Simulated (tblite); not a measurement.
## C$_{7}$H$_{16}$Ge: geometry relaxation

The run: geometry relaxation of C$_{7}$H$_{16}$Ge, SMILES [CH3][Ge]1([CH3])[CH2]CCC[CH2]1. Method and program: GFN2-xTB geometry optimisation, gas phase (tblite 0.8.0).

It belongs to a series of runs on one base structure; here: constitutional isomer.

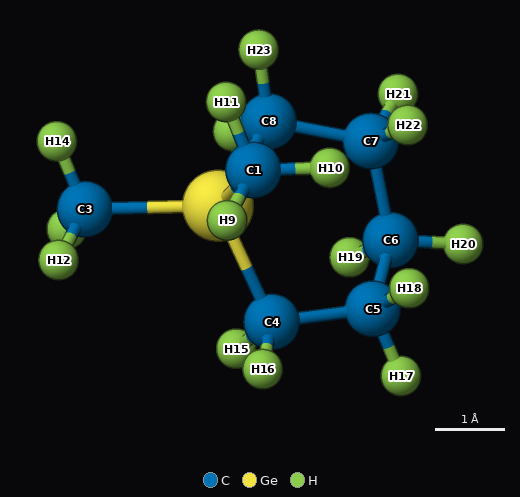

*The structure as given in the input (ball-and-stick view, seen at a tilt; atoms are numbered from 1 in the order of the input). Sticks mark near contacts.*

### Key numbers

| quantity | value |
| --- | --- |
| outcome | converged |
| total energy | −681.8826 eV |
| hardware | 1 CPU thread, shared host |
| wall time | 0.56 s |
| peak memory | 0.18 GiB |

### Input file
```
{"job": {"kind": "relax", "xc": "GFN2-xTB", "basis": "xTB"}, "charge": 0, "multiplicity": 1}
C      1.741600     1.606200    -0.259600
Ge     0.958800    -0.163600    -0.103400
C      2.361300    -1.528600    -0.169300
C     -0.370100    -0.448700    -1.484000
C     -1.646100     0.318600    -1.131500
C     -2.237500    -0.064500     0.230100
C     -1.379700     0.445800     1.408700
C     -0.049100    -0.306300     1.556900
H      2.267700     1.689100    -1.228500
H      0.920900     2.366400    -0.206900
H      2.446400     1.776800     0.569200
H      2.880100    -1.455100    -1.141600
H      1.886200    -2.528100    -0.066600
H      3.074700    -1.366300     0.654600
H     -0.597000    -1.533400    -1.537400
H      0.033700    -0.114500    -2.438900
H     -2.400800     0.104900    -1.919400
H     -1.441500     1.407300    -1.171900
H     -2.364900    -1.163000     0.305200
H     -3.236500     0.396300     0.321600
H     -1.961900     0.313100     2.356000
H     -1.185000     1.533900     1.300600
H      0.544400     0.124200     2.400500
H     -0.257700    -1.390700     1.763000
```

The first line tells a small driver script what to run in tblite; the rest is the geometry in Å.

Command:
```bash
OMP_NUM_THREADS=1 python <driver script> task.json out
```

### Log
```
step      E/eV     max force
  0    -681.62464    1.038
  1    -681.74054    0.493
  2    -681.78955    0.293
  3    -681.80663    0.273
  4    -681.83225    0.221
  5    -681.84340    0.243
  6    -681.85869    0.318
  7    -681.86864    0.251
  8    -681.87423    0.123
  9    -681.87609    0.092
 10    -681.87699    0.078
 11    -681.87768    0.061
 12    -681.87834    0.053
 13    -681.87891    0.048
 14    -681.87940    0.050
 15    -681.87984    0.044
 16    -681.88028    0.053
 17    -681.88070    0.046
 18    -681.88101    0.040
 19    -681.88121    0.030
 20    -681.88134    0.024
 21    -681.88145    0.024
 22    -681.88153    0.020
 23    -681.88160    0.021
 24    -681.88166    0.017
 25    -681.88174    0.023
 26    -681.88183    0.031
 27    -681.88192    0.034
 28    -681.88200    0.025
 29    -681.88207    0.025
 30    -681.88214    0.023
 31    -681.88222    0.033
 32    -681.88230    0.035
 33    -681.88238    0.022
 34    -681.88243    0.016
 35    -681.88247    0.019
 36    -681.88251    0.023
 37    -681.88254    0.018
 38    -681.88256    0.008
```

### Trajectory as extended XYZ (Å, eV, eV/Å), 4 of the 39 frames kept, from step=0 to step=38
```
24
Properties=species:S:1:pos:R:3:forces:R:3 step=0 energy=-681.62464
C     1.7416    1.6062   -0.2596   -0.0490   0.9740  -0.1210
Ge    0.9588   -0.1636   -0.1034    0.3840  -0.2490   0.2620
C     2.3613   -1.5286   -0.1693    0.2490  -0.5400  -0.0920
C    -0.3701   -0.4487   -1.4840   -0.5140  -0.4400  -0.0820
C    -1.6461    0.3186   -1.1315   -0.3630  -0.0180  -0.5890
C    -2.2375   -0.0645    0.2301    0.1570   0.2470   0.2610
C    -1.3797    0.4458    1.4087   -0.3110  -0.1250   0.6020
C    -0.0491   -0.3063    1.5569   -0.2940  -0.2870   0.7440
H     2.2677    1.6891   -1.2285   -0.2410   0.2210   0.6240
H     0.9209    2.3664   -0.2069    0.9200  -0.4690  -0.1090
H     2.4464    1.7768    0.5692   -0.2720   0.1260  -0.4960
H     2.8801   -1.4551   -1.1416   -0.1150  -0.2700   0.6240
H     1.8862   -2.5281   -0.0666    0.5960   0.6060  -0.1040
H     3.0747   -1.3663    0.6546   -0.2350  -0.2720  -0.5030
H    -0.5970   -1.5334   -1.5374    0.0540   0.5670  -0.2100
H     0.0337   -0.1145   -2.4389   -0.2680  -0.1500  -0.1640
H    -2.4008    0.1049   -1.9194    0.2300   0.1610   0.3590
H    -1.4415    1.4073   -1.1719   -0.1200  -0.4750   0.1480
H    -2.3649   -1.1630    0.3052    0.1530   0.5210  -0.0710
H    -3.2365    0.3963    0.3216    0.2870  -0.1800  -0.0690
H    -1.9619    0.3131    2.3560    0.2850   0.1470  -0.6060
H    -1.1850    1.5339    1.3006   -0.1280  -0.5800  -0.0540
H     0.5444    0.1242    2.4005   -0.5840  -0.4710  -0.4240
H    -0.2577   -1.3907    1.7630    0.1800   0.9570   0.0700
24
Properties=species:S:1:pos:R:3:forces:R:3 step=13 energy=-681.87891
C     1.7625    1.6518   -0.2631    0.0060  -0.0110   0.0050
Ge    0.9840   -0.1737   -0.0924   -0.0150   0.0040  -0.0360
C     2.4030   -1.5664   -0.1740    0.0020   0.0060   0.0010
C    -0.4013   -0.4573   -1.4990    0.0110   0.0000   0.0250
C    -1.6658    0.3144   -1.1357    0.0070   0.0110  -0.0240
C    -2.2296   -0.0543    0.2357   -0.0290  -0.0130  -0.0140
C    -1.3983    0.4379    1.4190   -0.0160   0.0190   0.0100
C    -0.0805   -0.3098    1.5863    0.0090   0.0000  -0.0200
H     2.2869    1.7592   -1.2084   -0.0050   0.0020   0.0180
H     0.9835    2.4082   -0.2184    0.0250  -0.0300  -0.0080
H     2.4663    1.8445    0.5413    0.0060   0.0010  -0.0100
H     2.9331   -1.5187   -1.1201    0.0090  -0.0100   0.0130
H     1.9650   -2.5550   -0.0753    0.0220   0.0090  -0.0060
H     3.1200   -1.4278    0.6290    0.0150  -0.0120  -0.0100
H    -0.6338   -1.5211   -1.5778    0.0070   0.0260   0.0190
H    -0.0464   -0.1361   -2.4803   -0.0100  -0.0120   0.0370
H    -2.4351    0.1230   -1.8909   -0.0010  -0.0020  -0.0050
H    -1.4521    1.3858   -1.1574   -0.0040   0.0230   0.0260
H    -2.3376   -1.1390    0.2992    0.0180  -0.0410   0.0010
H    -3.2283    0.3811    0.3179   -0.0400   0.0050   0.0100
H    -1.9941    0.3295    2.3303   -0.0100  -0.0100   0.0280
H    -1.1955    1.5038    1.2933    0.0020   0.0360  -0.0320
H     0.4654    0.0985    2.4384   -0.0110  -0.0130  -0.0130
H    -0.2828   -1.3586    1.8100    0.0020   0.0130  -0.0150
24
Properties=species:S:1:pos:R:3:forces:R:3 step=25 energy=-681.88174
C     1.7745    1.6476   -0.2638    0.0030  -0.0090   0.0010
Ge    0.9899   -0.1734   -0.0948   -0.0110   0.0000   0.0140
C     2.4116   -1.5676   -0.1748   -0.0070   0.0100   0.0000
C    -0.4046   -0.4518   -1.4893   -0.0160   0.0080  -0.0070
C    -1.6712    0.3196   -1.1308   -0.0150   0.0030   0.0170
C    -2.2395   -0.0603    0.2360    0.0000  -0.0100   0.0120
C    -1.4061    0.4427    1.4143   -0.0040   0.0010  -0.0040
C    -0.0856   -0.3047    1.5775   -0.0110   0.0100  -0.0010
H     2.2976    1.7578   -1.2085    0.0070  -0.0030  -0.0050
H     0.9932    2.4001   -0.2196    0.0070   0.0100  -0.0020
H     2.4779    1.8428    0.5398    0.0080  -0.0040   0.0030
H     2.9435   -1.5203   -1.1198   -0.0010   0.0040  -0.0020
H     1.9780   -2.5579   -0.0771    0.0020   0.0020  -0.0010
H     3.1305   -1.4300    0.6268   -0.0030   0.0050   0.0010
H    -0.6388   -1.5151   -1.5594   -0.0020  -0.0040   0.0010
H    -0.0540   -0.1385   -2.4730    0.0060   0.0010  -0.0130
H    -2.4346    0.1318   -1.8928    0.0030   0.0000  -0.0020
H    -1.4622    1.3927   -1.1385    0.0130  -0.0020  -0.0070
H    -2.3299   -1.1474    0.2984   -0.0020  -0.0090  -0.0010
H    -3.2448    0.3627    0.3208    0.0090  -0.0110  -0.0030
H    -1.9940    0.3373    2.3321    0.0000  -0.0010  -0.0070
H    -1.2093    1.5094    1.2763    0.0120  -0.0060   0.0030
H     0.4569    0.0969    2.4342   -0.0010  -0.0050   0.0010
H    -0.2908   -1.3545    1.7935    0.0010   0.0080   0.0020
24
Properties=species:S:1:pos:R:3:forces:R:3 step=38 energy=-681.88256
C     1.7870    1.6433   -0.2649    0.0040   0.0030   0.0000
Ge    0.9834   -0.1696   -0.0937   -0.0060   0.0030  -0.0050
C     2.4082   -1.5579   -0.1752    0.0030  -0.0020   0.0000
C    -0.4108   -0.4511   -1.4897    0.0030   0.0020  -0.0030
C    -1.6765    0.3200   -1.1281    0.0040  -0.0020  -0.0070
C    -2.2420   -0.0687    0.2371    0.0000  -0.0010  -0.0060
C    -1.4115    0.4427    1.4134   -0.0040  -0.0010   0.0010
C    -0.0911   -0.3032    1.5789   -0.0020   0.0050   0.0040
H     2.3138    1.7428   -1.2092    0.0000  -0.0050  -0.0010
H     1.0203    2.4110   -0.2229    0.0020  -0.0030  -0.0010
H     2.4939    1.8276    0.5385    0.0020  -0.0040   0.0020
H     2.9395   -1.5053   -1.1203    0.0020  -0.0010   0.0000
H     1.9816   -2.5513   -0.0787    0.0010   0.0000   0.0000
H     3.1262   -1.4160    0.6265    0.0030  -0.0020   0.0010
H    -0.6435   -1.5151   -1.5576   -0.0010   0.0070   0.0000
H    -0.0605   -0.1394   -2.4744    0.0010   0.0040   0.0000
H    -2.4396    0.1392   -1.8921   -0.0010  -0.0050   0.0030
H    -1.4621    1.3922   -1.1305   -0.0080  -0.0020   0.0000
H    -2.3190   -1.1571    0.2976   -0.0020  -0.0020   0.0010
H    -3.2523    0.3406    0.3224    0.0000   0.0050   0.0020
H    -2.0002    0.3433    2.3310    0.0010  -0.0060   0.0040
H    -1.2124    1.5081    1.2692   -0.0040  -0.0010   0.0020
H     0.4506    0.0974    2.4363    0.0030   0.0030   0.0020
H    -0.2949   -1.3535    1.7939    0.0000   0.0060   0.0010
```

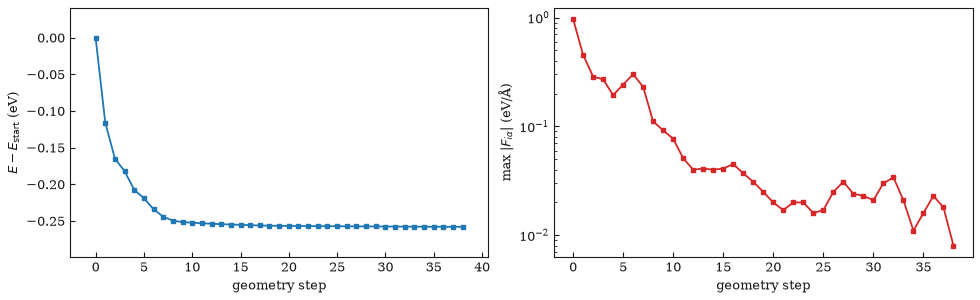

*Progress of the relaxation, step by step (steps are counted from 0).*

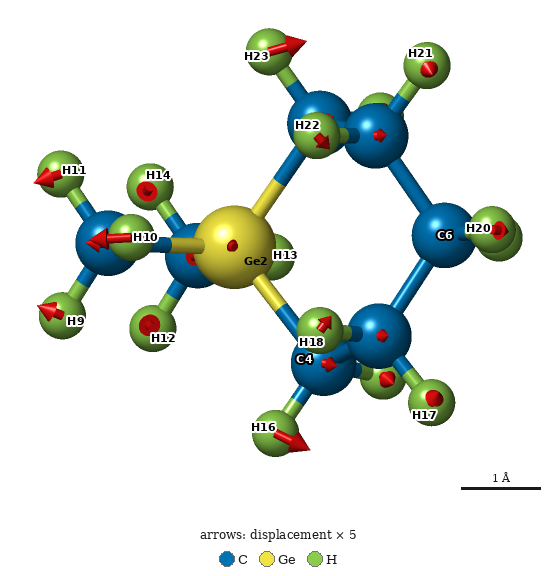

*The starting structure with the displacements as red arrows, magnified 5 times (ball-and-stick view, seen at a tilt). The two geometries are laid on each other by the best rigid fit.*

The atom that moves furthest after the best rigid fit is H10 (0.11 Å). Largest moves by element: H 0.11 Å, C 0.06 Å, Ge 0.03 Å. Among the contacts that change: C1–Ge2 1.941 → 1.990 Å, Ge2–C8 1.948 → 1.992 Å, C1–H10 1.120 → 1.086 Å, Ge2–C3 1.958 → 1.991 Å. Among the angles that change: Ge2–C4–H16 109.0° → 111.6°, H15–C4–H16 109.5° → 106.9°, C4–Ge2–C8 104.0° → 101.6°. Over 38 geometry steps the energy falls by 0.258 eV. Largest force component: 0.97 eV/Å at the start, 0.008 eV/Å at the end. (Atoms are counted from 1 in the order of the input.)

Hardware used: one thread of Arm Neoverse N1. The machine was shared with other jobs.
